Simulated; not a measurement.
## Geometry relaxation, with input and output: Ti$_{3}$GePt (part 1 of 2)

- system: Ti$_{3}$GePt (P1, 10 atoms in the cell)
- method: DFT PBE, scalar-relativistic, plane waves, PAW

The structure was made by a generator, so it may or may not be a known phase. The run did not end well. Figures and captions count atoms from 1; the log counts them from 0 in places.

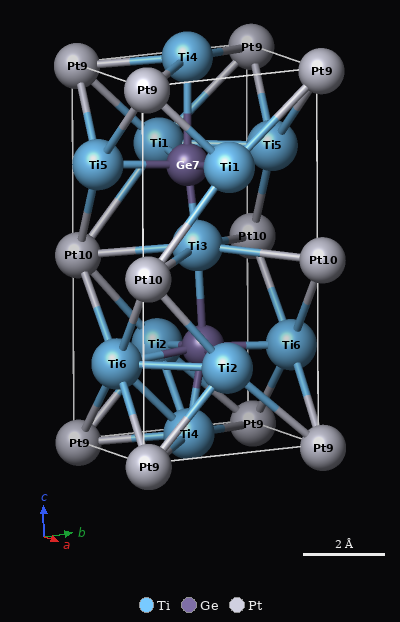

*The structure as given in the input (ball-and-stick view of the cell of the calculation, seen slightly off an axis; atoms are numbered from 1 in the order of the input).*

What the run reported

- outcome: stopped at the time limit
- space group (tolerance 0.01 Å): P1 (1)
- final cell: a = 4.550 Å, b = 4.607 Å, c = 9.240 Å, α = 92.92°, β = 90.69°, γ = 87.03°
- hardware: 1 thread of Intel Xeon (Sapphire Rapids), 32 GiB of memory available, shared host
- wall time: 9.7 min
- peak memory: 1.1 GiB

The run was cut off by its time limit, so the output is incomplete.

Input
```yaml
crystal:
  lattice:
    - [-4.5121104479, 0.0250388484, 0.0505932744]
    - [0.0505932744, -0.1007087195, -4.7288395533]
    - [0.0500776969, -9.4201178256, -0.2014174391]
  atoms:
    - { symbol: Ti, position: [1.0306751968, 0.484438348, 0.7641847049] }
    - { symbol: Ti, position: [1.0038805703, 0.4788726667, 0.229856081] }
    - { symbol: Ti, position: [0.5167472267, 0.5057945268, 0.5224203898] }
    - { symbol: Ti, position: [0.4711804921, 0.4710994286, 0.0216411642] }
    - { symbol: Ti, position: [0.459026396, 0.9605168454, 0.761367521] }
    - { symbol: Ti, position: [0.5277538975, 1.0370281646, 0.2329506488] }
    - { symbol: Ge, position: [0.4657859627, 0.472490565, 0.7356256782] }
    - { symbol: Ge, position: [0.4700063991, 0.5551394877, 0.2494542685] }
    - { symbol: Pt, position: [0.0237254487, 1.0177053563, 0.9920410398] }
    - { symbol: Pt, position: [0.0312184102, 1.0169146109, 0.4904585038] }
basis:
  ecutwfc: 420
kpoints:
  mp_grid: { grid: [6, 6, 4] }
hamiltonian:
  xc: pbe
scf:
  occupations: { method: gaussian, width: 0.2 }
  lower_state_search: "off"
output:
  forces: true
  stress: true
  eigenvalues: true
relax:
  adjacent_minimum: "off"
  f_tol: 0.025
  max_steps: 60
  cell: { stress_tol: 0.25 }
```

Command:
```bash
dft run input.yaml --threads 1 --pin off --max-ram 2560MiB --backend cpu --events-out ev --progress --plain --runs-dir out
```

What the program printed
```
Engine: dft, x86_64-unknown-linux-gnu
Pseudopotentials: kind: paw
Pseudopotential: Ti, paw, valence charge 12, recommended cutoff 420 eV (normal), Ti.paw
Pseudopotential: Ge, paw, valence charge 14, recommended cutoff 420 eV (normal), Ge.paw
Pseudopotential: Pt, paw, valence charge 18, recommended cutoff 420 eV (normal), Pt.paw
Functional definition: PBE
  parameter kappa = 0.804
  parameter beta = 0.06672455060314922
  exchange = pbe_x(kappa = kappa, mu = beta*pi^2/3)
  correlation = pbe_c(beta = beta)
Crystal: 10 atoms, lattice volume = 200.876 Å³
Basis set: ecut = 420 eV, 3917 PW (Γ), exchange–correlation on 64×64×128 points (8 copies of the dense FFT grid, shifted against one another)
Bands: 82, of which v1, the nominal top of the filled ones, is band 68 counted from 1 (67 counted from 0)
Symmetry: 1 space group operations
Space group: P1 (ITA 1), of the structure as read, at distance tolerance 5.9e-5 Å
k-points: 76 of 144 (time reversal used)
Non-local potential: Ti, projectors of the file, l = 0: 3, l = 1: 2, l = 2: 3, l = 3: 1
Non-local potential: Ge, projectors of the file, l = 0: 2, l = 1: 2, l = 2: 3, l = 3: 1
Non-local potential: Pt, projectors of the file, l = 0: 3, l = 1: 2, l = 2: 2, l = 3: 1
PAW form: soft (Blöchl's): semilocal exchange-correlation on the pseudo side does not see the compensation charge
PAW one-centre angular grid: Ti, 590 points (default); XC on 64 Gauss nodes
PAW one-centre angular grid: Ge, 590 points (default); XC on 64 Gauss nodes
PAW one-centre angular grid: Pt, 590 points (default); XC on 64 Gauss nodes
Initial density: superposition of atomic densities (neutral atoms: chi_scale 0, normalization atom), corrected by the library's trained network
Initial wavefunctions: pseudopotential atomic-orbital guess
Functional: x = pbe(κ = 0.804, μ = 0.2195149727645171), c = pbe(β = 0.06672455060314922)
SCF iter   1: F=—  HF=-48627.706175 eV  |F-HF|=—  |Δ(HF+E_count)|=         —  Δρ=9.62e-3  dr2=4.64e-1  ethr=1.77e-3  ⟨swp⟩=4.7  Hψ=18889  notcnv=0
preconditioner: auto → Kerker (q_TF=auto, 2.557 Å⁻¹)  [metal: Δε(μ)=0.004 eV  Ē_g=3.586 eV  σ=0.200 eV  W_gap=0.01  n_scr=54 (ndim 8)  ℏωp=18.9 eV  f_vac=0.000  D(μ)=12.28/eV (n_scr^D=130)]
SCF iter   2: F=—  HF=-48627.684062 eV  |F-HF|=—  |Δ(HF+E_count)|=   2.21e-2  Δρ=4.66e-3  dr2=1.14e-1  ethr=3.41e-4  ⟨swp⟩=1.0  Hψ=7220  notcnv=0
SCF iter   3: F=—  HF=-48627.678326 eV  |F-HF|=—  |Δ(HF+E_count)|=   5.74e-3  Δρ=9.83e-4  dr2=3.41e-3  ethr=8.38e-5  ⟨swp⟩=1.8  Hψ=6204  notcnv=0
SCF iter   4: F=—  HF=-48627.678304 eV  |F-HF|=—  |Δ(HF+E_count)|=   2.21e-5  Δρ=3.95e-4  dr2=4.41e-4  ethr=2.51e-6  ⟨swp⟩=2.0  Hψ=8831  notcnv=0
SCF iter   5: F=—  HF=-48627.678167 eV  |F-HF|=—  |Δ(HF+E_count)|=   1.37e-4  Δρ=1.44e-4  dr2=5.51e-5  ethr=3.24e-7  ⟨swp⟩=2.0  Hψ=8827  notcnv=0
SCF iter   6: F=—  HF=-48627.678473 eV  |F-HF|=—  |Δ(HF+E_count)|=   3.06e-4  Δρ=5.63e-5  dr2=9.89e-6  ethr=4.05e-8  ⟨swp⟩=2.0  Hψ=8591  notcnv=0
SCF iter   7: F=—  HF=-48627.678473 eV  |F-HF|=—  |Δ(HF+E_count)|=   4.26e-7  Δρ=1.74e-5  dr2=8.39e-7  ethr=7.27e-9  ⟨swp⟩=2.0  Hψ=7924  notcnv=0
SCF iter   8: F=-48627.678473 eV  HF=-48627.678473 eV  |F-HF|=5.12e-8  |Δ(HF+E_count)|=   5.50e-9  Δρ=5.55e-6  dr2=8.49e-8  ethr=7.35e-11  ⟨swp⟩=9.0  Hψ=24263  notcnv=0
SCF 1 converged in 8 iterations: F = -48627.678473 eV  dr2 = 8.49e-8
  greatest PAW one-centre occupation: 1.000 electrons in one spin orbital (limit 2), on the Pt atom at site 8 (counted from 0), in its partial waves of l = 0
relax step   1: F+E_penalty+E_count = -48627.67847271 eV  Δ(F+E_penalty+E_count) = +0.000e0 eV  max|allowed force component| = 9.627e0 eV/Å  Δτ_max = 0.0000 Å  P = +3.942 GPa  Ω = 200.876 Å³  (8 SCF iters, dr2 threshold 1.00e-7 eV, accepted)
Crystal: 10 atoms, lattice volume = 197.581 Å³
Basis set: ecut = 420 eV, 3863 PW (Γ), exchange–correlation on 64×64×128 points (8 copies of the dense FFT grid, shifted against one another)
Initial density: handed on by an earlier stage of this run
Initial wavefunctions: those handed on with the density
iter 1 solved again at ethr=2.36e-3 eV; its pass at ethr=3.10e-3 eV (dr2=3.21e0 eV) is discarded
SCF iter   1: F=—  HF=-48631.689665 eV  |F-HF|=—  |Δ(HF+E_count)|=         —  Δρ=2.46e-2  dr2=3.20e0  ethr=2.36e-3  ⟨swp⟩=1.0  Hψ=32889  notcnv=0
preconditioner: auto → Kerker (q_TF=auto, 2.564 Å⁻¹)  [metal: Δε(μ)=0.002 eV  Ē_g=3.631 eV  σ=0.200 eV  W_gap=0.01  n_scr=54 (ndim 8)  ℏωp=19.0 eV  f_vac=0.000  D(μ)=12.02/eV (n_scr^D=128)]
SCF iter   2: F=—  HF=-48631.391598 eV  |F-HF|=—  |Δ(HF+E_count)|=   2.98e-1  Δρ=1.25e-2  dr2=9.70e-1  ethr=2.36e-3  ⟨swp⟩=2.2  Hψ=7253  notcnv=0  defer=2
SCF iter   3: F=—  HF=-48631.230285 eV  |F-HF|=—  |Δ(HF+E_count)|=   1.61e-1  Δρ=2.41e-3  dr2=3.31e-2  ethr=7.13e-4  ⟨swp⟩=2.0  Hψ=8206  notcnv=0  defer=3
SCF iter   4: F=—  HF=-48631.224178 eV  |F-HF|=—  |Δ(HF+E_count)|=   6.11e-3  Δρ=7.81e-4  dr2=2.19e-3  ethr=2.43e-5  ⟨swp⟩=2.0  Hψ=9072  notcnv=0  defer=3
SCF iter   5: F=—  HF=-48631.223600 eV  |F-HF|=—  |Δ(HF+E_count)|=   5.78e-4  Δρ=3.65e-4  dr2=4.37e-4  ethr=1.61e-6  ⟨swp⟩=2.0  Hψ=9085  notcnv=0  defer=5
SCF iter   6: F=—  HF=-48631.223689 eV  |F-HF|=—  |Δ(HF+E_count)|=   8.90e-5  Δρ=1.59e-4  dr2=9.63e-5  ethr=3.22e-7  ⟨swp⟩=2.0  Hψ=8748  notcnv=0  defer=10
SCF iter   7: F=—  HF=-48631.223671 eV  |F-HF|=—  |Δ(HF+E_count)|=   1.86e-5  Δρ=5.28e-5  dr2=6.74e-6  ethr=7.08e-8  ⟨swp⟩=2.0  Hψ=9035  notcnv=0  defer=11
SCF iter   8: F=-48631.223670 eV  HF=-48631.223670 eV  |F-HF|=2.15e-7  |Δ(HF+E_count)|=   5.10e-7  Δρ=1.74e-5  dr2=6.92e-7  ethr=7.35e-10  ⟨swp⟩=8.7  Hψ=25009  notcnv=0
SCF 2 converged in 8 iterations: F = -48631.223670 eV  dr2 = 6.92e-7
relax step   2: F+E_penalty+E_count = -48631.22367003 eV  Δ(F+E_penalty+E_count) = -3.545e0 eV  max|allowed force component| = 1.203e0 eV/Å  Δτ_max = 0.1952 Å  P = -0.118 GPa  Ω = 197.581 Å³  energy of the carried Pulay correction = +5.792e-4 eV  (8 SCF iters, dr2 threshold 1.00e-6 eV, accepted)
Crystal: 10 atoms, lattice volume = 194.659 Å³
Basis set: ecut = 420 eV, 3803 PW (Γ), exchange–correlation on 64×64×128 points (8 copies of the dense FFT grid, shifted against one another)
SCF iter   1: F=—  HF=-48632.543052 eV  |F-HF|=—  |Δ(HF+E_count)|=         —  Δρ=3.67e-2  dr2=1.45e1  ethr=3.10e-3  ⟨swp⟩=8.3  Hψ=23222  notcnv=0
preconditioner: auto → Kerker (q_TF=auto, 2.570 Å⁻¹)  [metal: Δε(μ)=0.004 eV  Ē_g=3.681 eV  σ=0.200 eV  W_gap=0.01  n_scr=54 (ndim 8)  ℏωp=19.2 eV  f_vac=0.000  D(μ)=12.31/eV (n_scr^D=140)]
SCF iter   2: F=—  HF=-48632.103490 eV  |F-HF|=—  |Δ(HF+E_count)|=   4.40e-1  Δρ=1.68e-2  dr2=3.97e0  ethr=3.10e-3  ⟨swp⟩=1.7  Hψ=7336  notcnv=0  defer=105
SCF iter   3: F=—  HF=-48631.904413 eV  |F-HF|=—  |Δ(HF+E_count)|=   1.99e-1  Δρ=4.28e-3  dr2=1.52e-1  ethr=2.92e-3  ⟨swp⟩=1.3  Hψ=6175  notcnv=0  defer=107
SCF iter   4: F=—  HF=-48631.892681 eV  |F-HF|=—  |Δ(HF+E_count)|=   1.17e-2  Δρ=1.38e-3  dr2=8.04e-3  ethr=1.12e-4  ⟨swp⟩=2.0  Hψ=7999  notcnv=0  defer=162
SCF iter   5: F=—  HF=-48631.891519 eV  |F-HF|=—  |Δ(HF+E_count)|=   1.16e-3  Δρ=5.92e-4  dr2=1.29e-3  ethr=5.91e-6  ⟨swp⟩=2.0  Hψ=9025  notcnv=0  defer=171
SCF iter   6: F=—  HF=-48631.891142 eV  |F-HF|=—  |Δ(HF+E_count)|=   3.77e-4  Δρ=2.69e-4  dr2=3.66e-4  ethr=9.46e-7  ⟨swp⟩=2.0  Hψ=8762  notcnv=0  defer=173
SCF iter   7: F=—  HF=-48631.891381 eV  |F-HF|=—  |Δ(HF+E_count)|=   2.39e-4  Δρ=9.24e-5  dr2=4.36e-5  ethr=2.69e-7  ⟨swp⟩=2.0  Hψ=8759  notcnv=0  defer=174
SCF iter   8: F=—  HF=-48631.891377 eV  |F-HF|=—  |Δ(HF+E_count)|=   3.51e-6  Δρ=3.56e-5  dr2=3.99e-6  ethr=3.21e-8  ⟨swp⟩=2.0  Hψ=7697  notcnv=0  defer=174
SCF iter   9: F=-48631.891377 eV  HF=-48631.891377 eV  |F-HF|=8.39e-8  |Δ(HF+E_count)|=   3.90e-7  Δρ=9.93e-6  dr2=2.87e-7  ethr=7.35e-10  ⟨swp⟩=10.4  Hψ=25907  notcnv=0
SCF 3 converged in 9 iterations: F = -48631.891377 eV  dr2 = 2.87e-7
relax step   3: F+E_penalty+E_count = -48631.89137656 eV  Δ(F+E_penalty+E_count) = -6.677e-1 eV  max|allowed force component| = 8.087e-1 eV/Å  Δτ_max = 0.2000 Å  P = +1.574 GPa  Ω = 194.659 Å³  energy of the carried Pulay correction = +1.101e-3 eV  (9 SCF iters, dr2 threshold 1.00e-6 eV, accepted)
Crystal: 10 atoms, lattice volume = 192.535 Å³
Basis set: ecut = 420 eV, 3767 PW (Γ), exchange–correlation on 64×64×128 points (8 copies of the dense FFT grid, shifted against one another)
SCF iter   1: F=—  HF=-48633.162643 eV  |F-HF|=—  |Δ(HF+E_count)|=         —  Δρ=3.78e-2  dr2=1.39e1  ethr=3.10e-3  ⟨swp⟩=8.0  Hψ=22509  notcnv=0
preconditioner: auto → Kerker (q_TF=auto, 2.575 Å⁻¹)  [metal: Δε(μ)=0.005 eV  Ē_g=3.813 eV  σ=0.200 eV  W_gap=0.01  n_scr=54 (ndim 8)  ℏωp=19.3 eV  f_vac=0.000  D(μ)=11.66/eV (n_scr^D=122)]
SCF iter   2: F=—  HF=-48632.737499 eV  |F-HF|=—  |Δ(HF+E_count)|=   4.25e-1  Δρ=1.61e-2  dr2=3.40e0  ethr=3.10e-3  ⟨swp⟩=1.5  Hψ=7322  notcnv=0  defer=130
SCF iter   3: F=—  HF=-48632.574746 eV  |F-HF|=—  |Δ(HF+E_count)|=   1.63e-1  Δρ=3.81e-3  dr2=1.41e-1  ethr=2.50e-3  ⟨swp⟩=1.0  Hψ=6027  notcnv=0  defer=130
SCF iter   4: F=—  HF=-48632.564540 eV  |F-HF|=—  |Δ(HF+E_count)|=   1.02e-2  Δρ=1.62e-3  dr2=1.09e-2  ethr=1.03e-4  ⟨swp⟩=2.1  Hψ=9271  notcnv=0  defer=151
SCF iter   5: F=—  HF=-48632.562553 eV  |F-HF|=—  |Δ(HF+E_count)|=   1.99e-3  Δρ=7.55e-4  dr2=2.16e-3  ethr=8.03e-6  ⟨swp⟩=2.0  Hψ=9087  notcnv=0  defer=163
SCF iter   6: F=—  HF=-48632.561739 eV  |F-HF|=—  |Δ(HF+E_count)|=   8.13e-4  Δρ=2.97e-4  dr2=5.08e-4  ethr=1.59e-6  ⟨swp⟩=2.0  Hψ=8794  notcnv=0  defer=163
SCF iter   7: F=—  HF=-48632.562008 eV  |F-HF|=—  |Δ(HF+E_count)|=   2.69e-4  Δρ=9.92e-5  dr2=3.33e-5  ethr=3.74e-7  ⟨swp⟩=2.0  Hψ=7805  notcnv=0  defer=173
SCF iter   8: F=—  HF=-48632.562008 eV  |F-HF|=—  |Δ(HF+E_count)|=   1.66e-7  Δρ=3.82e-5  dr2=4.67e-6  ethr=2.45e-8  ⟨swp⟩=2.0  Hψ=8941  notcnv=0  defer=171
SCF iter   9: F=-48632.562007 eV  HF=-48632.562008 eV  |F-HF|=7.32e-7  |Δ(HF+E_count)|=   4.45e-7  Δρ=1.59e-5  dr2=5.48e-7  ethr=7.35e-10  ⟨swp⟩=10.6  Hψ=28148  notcnv=0
SCF 4 converged in 9 iterations: F = -48632.562007 eV  dr2 = 5.48e-7
relax step   4: F+E_penalty+E_count = -48632.56200701 eV  Δ(F+E_penalty+E_count) = -6.706e-1 eV  max|allowed force component| = 1.118e0 eV/Å  Δτ_max = 0.1949 Å  P = +3.735 GPa  Ω = 192.535 Å³  energy of the carried Pulay correction = +1.485e-3 eV  (9 SCF iters, dr2 threshold 1.00e-6 eV, accepted)
Crystal: 10 atoms, lattice volume = 191.844 Å³
Basis set: ecut = 420 eV, 3775 PW (Γ), exchange–correlation on 64×64×128 points (8 copies of the dense FFT grid, shifted against one another)
SCF iter   1: F=—  HF=-48633.410023 eV  |F-HF|=—  |Δ(HF+E_count)|=         —  Δρ=2.53e-2  dr2=5.52e0  ethr=3.10e-3  ⟨swp⟩=8.3  Hψ=22880  notcnv=0
preconditioner: auto → Kerker (q_TF=auto, 2.576 Å⁻¹)  [metal: Δε(μ)=0.009 eV  Ē_g=3.964 eV  σ=0.200 eV  W_gap=0.02  n_scr=54 (ndim 8)  ℏωp=19.3 eV  f_vac=0.000  D(μ)=12.13/eV (n_scr^D=132)]
SCF iter   2: F=—  HF=-48633.210688 eV  |F-HF|=—  |Δ(HF+E_count)|=   1.99e-1  Δρ=1.05e-2  dr2=1.26e0  ethr=3.10e-3  ⟨swp⟩=1.0  Hψ=7220  notcnv=0  defer=7
SCF iter   3: F=—  HF=-48633.143109 eV  |F-HF|=—  |Δ(HF+E_count)|=   6.76e-2  Δρ=2.26e-3  dr2=6.15e-2  ethr=9.29e-4  ⟨swp⟩=1.0  Hψ=6035  notcnv=0  defer=7
SCF iter   4: F=—  HF=-48633.137882 eV  |F-HF|=—  |Δ(HF+E_count)|=   5.23e-3  Δρ=9.80e-4  dr2=4.79e-3  ethr=4.52e-5  ⟨swp⟩=2.0  Hψ=6744  notcnv=0  defer=7
SCF iter   5: F=—  HF=-48633.137367 eV  |F-HF|=—  |Δ(HF+E_count)|=   5.16e-4  Δρ=5.41e-4  dr2=9.37e-4  ethr=3.53e-6  ⟨swp⟩=2.0  Hψ=8804  notcnv=0  defer=7
SCF iter   6: F=—  HF=-48633.137193 eV  |F-HF|=—  |Δ(HF+E_count)|=   1.74e-4  Δρ=1.97e-4  dr2=1.71e-4  ethr=6.89e-7  ⟨swp⟩=2.0  Hψ=8985  notcnv=0  defer=81
SCF iter   7: F=—  HF=-48633.137185 eV  |F-HF|=—  |Δ(HF+E_count)|=   7.91e-6  Δρ=6.39e-5  dr2=1.47e-5  ethr=1.25e-7  ⟨swp⟩=2.0  Hψ=7708  notcnv=0  defer=81
SCF iter   8: F=—  HF=-48633.137185 eV  |F-HF|=—  |Δ(HF+E_count)|=   4.65e-7  Δρ=2.06e-5  dr2=1.80e-6  ethr=1.08e-8  ⟨swp⟩=2.0  Hψ=8783  notcnv=0  defer=81
SCF iter   9: F=-48633.137185 eV  HF=-48633.137185 eV  |F-HF|=1.05e-7  |Δ(HF+E_count)|=   5.64e-8  Δρ=8.09e-6  dr2=1.80e-7  ethr=7.35e-10  ⟨swp⟩=10.2  Hψ=27634  notcnv=0
SCF 5 converged in 9 iterations: F = -48633.137185 eV  dr2 = 1.80e-7
relax step   5: F+E_penalty+E_count = -48633.13718471 eV  Δ(F+E_penalty+E_count) = -5.752e-1 eV  max|allowed force component| = 1.458e0 eV/Å  Δτ_max = 0.1994 Å  P = +5.255 GPa  Ω = 191.844 Å³  energy of the carried Pulay correction = +1.611e-3 eV  (9 SCF iters, dr2 threshold 1.00e-6 eV, accepted)
Crystal: 10 atoms, lattice volume = 192.298 Å³
Basis set: ecut = 420 eV, 3791 PW (Γ), exchange–correlation on 64×64×128 points (8 copies of the dense FFT grid, shifted against one another)
iter 1 solved again at ethr=2.27e-3 eV; its pass at ethr=3.10e-3 eV (dr2=3.09e0 eV) is discarded
SCF iter   1: F=—  HF=-48633.803443 eV  |F-HF|=—  |Δ(HF+E_count)|=         —  Δρ=2.03e-2  dr2=3.10e0  ethr=2.27e-3  ⟨swp⟩=1.0  Hψ=28904  notcnv=0
preconditioner: auto → Kerker (q_TF=auto, 2.575 Å⁻¹)  [metal: Δε(μ)=0.004 eV  Ē_g=4.098 eV  σ=0.200 eV  W_gap=0.01  n_scr=54 (ndim 8)  ℏωp=19.3 eV  f_vac=0.002  D(μ)=12.48/eV (n_scr^D=138)]
SCF iter   2: F=—  HF=-48633.661119 eV  |F-HF|=—  |Δ(HF+E_count)|=   1.42e-1  Δρ=8.91e-3  dr2=6.85e-1  ethr=2.27e-3  ⟨swp⟩=1.1  Hψ=6616  notcnv=0  defer=4
SCF iter   3: F=—  HF=-48633.610290 eV  |F-HF|=—  |Δ(HF+E_count)|=   5.08e-2  Δρ=1.86e-3  dr2=3.35e-2  ethr=5.04e-4  ⟨swp⟩=1.1  Hψ=6219  notcnv=0  defer=4
SCF iter   4: F=—  HF=-48633.607977 eV  |F-HF|=—  |Δ(HF+E_count)|=   2.31e-3  Δρ=8.21e-4  dr2=2.90e-3  ethr=2.46e-5  ⟨swp⟩=2.1  Hψ=8974  notcnv=0  defer=5
SCF iter   5: F=—  HF=-48633.607425 eV  |F-HF|=—  |Δ(HF+E_count)|=   5.52e-4  Δρ=3.88e-4  dr2=6.62e-4  ethr=2.13e-6  ⟨swp⟩=2.0  Hψ=8904  notcnv=0  defer=5
SCF iter   6: F=—  HF=-48633.607522 eV  |F-HF|=—  |Δ(HF+E_count)|=   9.66e-5  Δρ=1.44e-4  dr2=1.06e-4  ethr=4.86e-7  ⟨swp⟩=2.0  Hψ=8999  notcnv=0  defer=5
SCF iter   7: F=—  HF=-48633.607515 eV  |F-HF|=—  |Δ(HF+E_count)|=   6.63e-6  Δρ=4.35e-5  dr2=8.73e-6  ethr=7.77e-8  ⟨swp⟩=2.0  Hψ=7758  notcnv=0  defer=5
SCF iter   8: F=—  HF=-48633.607515 eV  |F-HF|=—  |Δ(HF+E_count)|=   1.57e-7  Δρ=1.81e-5  dr2=1.34e-6  ethr=6.42e-9  ⟨swp⟩=2.0  Hψ=7945  notcnv=0  defer=5
SCF iter   9: F=-48633.607515 eV  HF=-48633.607515 eV  |F-HF|=1.46e-7  |Δ(HF+E_count)|=   9.43e-8  Δρ=7.32e-6  dr2=1.89e-7  ethr=7.35e-10  ⟨swp⟩=7.5  Hψ=25003  notcnv=0
SCF 6 converged in 9 iterations: F = -48633.607515 eV  dr2 = 1.89e-7
relax step   6: F+E_penalty+E_count = -48633.60751500 eV  Δ(F+E_penalty+E_count) = -4.703e-1 eV  max|allowed force component| = 1.759e0 eV/Å  Δτ_max = 0.1950 Å  P = +5.580 GPa  Ω = 192.298 Å³  energy of the carried Pulay correction = +1.528e-3 eV  (9 SCF iters, dr2 threshold 1.00e-6 eV, accepted)
Crystal: 10 atoms, lattice volume = 193.135 Å³
iter 1 solved again at ethr=1.24e-3 eV; its pass at ethr=3.10e-3 eV (dr2=1.69e0 eV) is discarded
SCF iter   1: F=—  HF=-48634.395146 eV  |F-HF|=—  |Δ(HF+E_count)|=         —  Δρ=1.95e-2  dr2=1.68e0  ethr=1.24e-3  ⟨swp⟩=1.0  Hψ=28863  notcnv=0
preconditioner: auto → Kerker (q_TF=auto, 2.573 Å⁻¹)  [metal: Δε(μ)=0.005 eV  Ē_g=4.106 eV  σ=0.200 eV  W_gap=0.01  n_scr=54 (ndim 8)  ℏωp=19.3 eV  f_vac=0.005  D(μ)=12.70/eV (n_scr^D=144)]
SCF iter   2: F=—  HF=-48634.275633 eV  |F-HF|=—  |Δ(HF+E_count)|=   1.20e-1  Δρ=9.90e-3  dr2=4.05e-1  ethr=1.24e-3  ⟨swp⟩=1.0  Hψ=6232  notcnv=0
SCF iter   3: F=—  HF=-48634.227898 eV  |F-HF|=—  |Δ(HF+E_count)|=   4.77e-2  Δρ=1.52e-3  dr2=9.55e-3  ethr=2.98e-4  ⟨swp⟩=2.0  Hψ=7306  notcnv=0
SCF iter   4: F=—  HF=-48634.227330 eV  |F-HF|=—  |Δ(HF+E_count)|=   5.68e-4  Δρ=5.62e-4  dr2=9.52e-4  ethr=7.03e-6  ⟨swp⟩=2.0  Hψ=9018  notcnv=0
SCF iter   5: F=—  HF=-48634.227448 eV  |F-HF|=—  |Δ(HF+E_count)|=   1.18e-4  Δρ=2.59e-4  dr2=1.55e-4  ethr=7.00e-7  ⟨swp⟩=2.0  Hψ=8982  notcnv=0
SCF iter   6: F=—  HF=-48634.227358 eV  |F-HF|=—  |Δ(HF+E_count)|=   8.93e-5  Δρ=9.86e-5  dr2=2.77e-5  ethr=1.14e-7  ⟨swp⟩=2.0  Hψ=8975  notcnv=0
SCF iter   7: F=—  HF=-48634.227359 eV  |F-HF|=—  |Δ(HF+E_count)|=   8.40e-7  Δρ=2.87e-5  dr2=3.24e-6  ethr=2.03e-8  ⟨swp⟩=2.0  Hψ=8999  notcnv=0
SCF iter   8: F=-48634.227359 eV  HF=-48634.227360 eV  |F-HF|=2.64e-7  |Δ(HF+E_count)|=   3.28e-7  Δρ=1.25e-5  dr2=8.42e-7  ethr=7.35e-10  ⟨swp⟩=7.3  Hψ=27119  notcnv=0
SCF 7 converged in 8 iterations: F = -48634.227359 eV  dr2 = 8.42e-7
relax step   7: F+E_penalty+E_count = -48634.22735930 eV  Δ(F+E_penalty+E_count) = -6.198e-1 eV  max|allowed force component| = 1.897e0 eV/Å  Δτ_max = 0.1973 Å  P = +3.440 GPa  Ω = 193.135 Å³  energy of the carried Pulay correction = +1.376e-3 eV  (8 SCF iters, dr2 threshold 1.00e-6 eV, accepted)
```
